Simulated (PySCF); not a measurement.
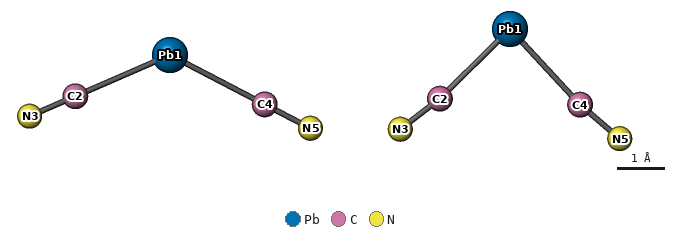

Two geometries of PbC2N2, drawn at one scale. One is the start of a relaxation, the other its converged end. The picture is a ball-and-stick view, seen at a tilt.

Computed with RKS PBE0, Pb def2-SVP with ECP60, C def2-SVP, N def2-SVP; non-relativistic Hamiltonian with scalar-relativistic core potentials; density fitting in PySCF 2.14.0. Settings: symmetry kept (C2v).

Q: Which of the two is the end point?

A: The right one is the relaxed one. The largest moves after the best rigid fit, 0.76 Å, are those of N3 and N5. By element the largest moves are N 0.76 Å, C 0.58 Å, Pb 0.57 Å. Some distances before and after: Pb1–C2 2.423 → 2.281 Å, C2–N3 1.170 → 1.164 Å. Among the angles between lasting bonds that change: C2–Pb1–C4 131.8° → 91.7°, Pb1–C2–N3 180.0° → 173.1°. Over 13 geometry steps the energy falls by 77.7 kJ/mol. Largest force component: 0.99 eV/Å at the start, 0.0049 eV/Å at the end. The run took 23 s on 2 threads of Arm Neoverse V1, with other jobs on the host, peak memory 0.56 GiB.
